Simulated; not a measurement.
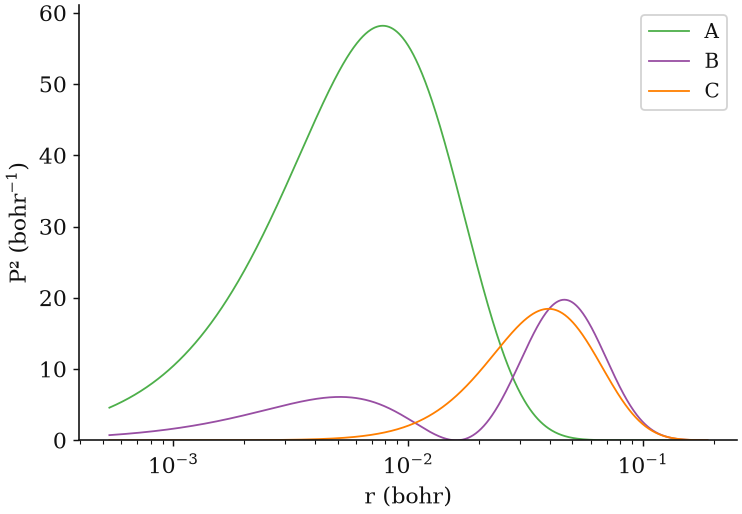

The Pu⁸⁵⁺ ion in the configuration [He] 2s2 2p5 (high spin). Level of theory: scalar-relativistic Kohn-Sham, PBEsol, spin-polarised, spherical densities, point nucleus. Computed with the in-house radial solver.

```
Z 94
configuration [He] 2s2 2p5
relativity scalar-relativistic
functional pbe_sol,pbe_sol
spin polarised
nucleus point
c 137.035999084
```

The plot shows the radial probability densities P² of 1s up, 2p up and 2s up.

> Which curve belongs to which orbital?

A is 1s up; B is 2s up; C is 2p up. 1s up: outer maximum at 0.00779 bohr, ⟨r⟩ = 0.0132 bohr, 0 nodes, eigenvalue −131.9 keV; 2p up: outer maximum at 0.0396 bohr, ⟨r⟩ = 0.0508 bohr, 0 nodes, eigenvalue −27.89 keV; 2s up: outer maximum at 0.0462 bohr, ⟨r⟩ = 0.0545 bohr, 1 node, eigenvalue −31.90 keV.

Timing: the run behind this took 0.06 s of wall time on one thread (processor not recorded).
